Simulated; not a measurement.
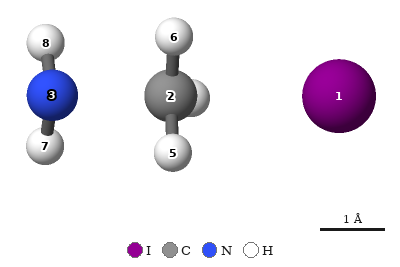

CH₅IN (charge −1), before the constrained relaxation. The picture is a ball-and-stick view, seen at a tilt.

The reaction that was planned forms C2–N3 and breaks I1–C2 (atoms numbered from 1 in input order).

These are results of RKS PBE0-D4/def2-SVPD, not measurements.

Input
```yaml
crystal:
  periodic: [false, false, false]
  atoms:
    - {symbol: I, position_ang: [-2.700600, -0.404800, -1.374500]}
    - {symbol: C, position_ang: [-0.389700, -0.033600, -0.062900]}
    - {symbol: N, position_ang: [1.226700, 0.225800, 0.872300]}
    - {symbol: H, position_ang: [0.004200, -0.126600, -1.052200]}
    - {symbol: H, position_ang: [-0.841700, 0.891200, 0.219900]}
    - {symbol: H, position_ang: [-0.691900, -0.917300, 0.453300]}
    - {symbol: H, position_ang: [1.652100, 0.981700, 0.334000]}
    - {symbol: H, position_ang: [1.740800, -0.616400, 0.610100]}
basis:
  gaussian: {orbitals: def2-SVPD}
total_charge: -1
hamiltonian: {xc: pbe0, dispersion: d4}
relax: {f_tol: 0.08, max_steps: 120, escape_saddle: false, constraints: [{distance: [1, 2]}, {distance: [0, 1]}]}
```

> Where does the constrained relaxation end?

The optimiser took 3 steps. H4 moves most after the best rigid fit: 0.055 Å. By element the largest moves are H 0.055 Å, I 0.023 Å, N 0.022 Å, C 0.021 Å. Among the contacts that change: C2–H4 1.069 → 1.085 Å. The run took roughly 25 core-seconds on a shared host.

Final geometry:

```xyz
8

I    -2.6871   -0.3967   -1.3580
C    -0.3691   -0.0330   -0.0568
N     1.2419    0.2247    0.8880
H    -0.0370   -0.1442   -1.0833
H    -0.8708    0.8932    0.1972
H    -0.7266   -0.9255    0.4425
H     1.6737    0.9843    0.3580
H     1.7749   -0.6027    0.6125
```

After the run, drawn alike:

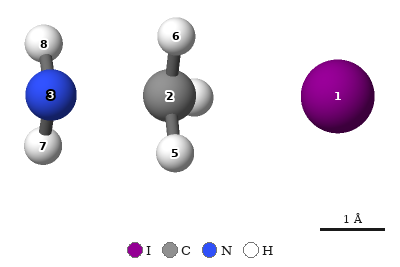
